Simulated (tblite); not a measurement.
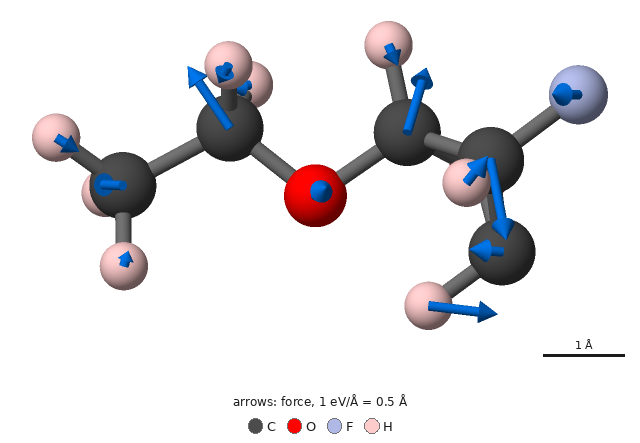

Starting geometry of C₅H₈FO₂ (multiplicity 2) with the computed forces as blue arrows. A ball-and-stick model, seen at a tilt.

Level of theory: tblite, GFN2-xTB geometry optimisation, gas phase. 

Question: Is this structure relaxed? If not, where do the atoms go?

Answer: It isn't relaxed: the largest force vector, on a C atom, is 2.51 eV/Å. The final displacements have little in common with the starting forces (cosine between the two patterns 0.26). The energy falls by 207.5 kJ/mol in 149 geometry steps. The largest moves after the best rigid fit, 1.52 Å, are those of O and H atoms. By element the largest moves are O 1.52 Å, H 1.50 Å, C 0.73 Å, F 0.36 Å. Some distances before and after: C–H 1.136 → 1.071 Å, C–O 1.401 → 1.449 Å, C–C 1.495 → 1.542 Å, C–O 1.380 → 1.426 Å. Among the angles between lasting bonds that change: C–C–H 109.9° → 133.1°, O–C–H 107.0° → 121.4°, F–C–H 117.9° → 106.8°. Among other motions, torsion angles change about C–O by about 110°, C–C by about 45°, C–O by about 40°. The run took 0.69 s on 1 thread of Arm Neoverse V2 (shared host).
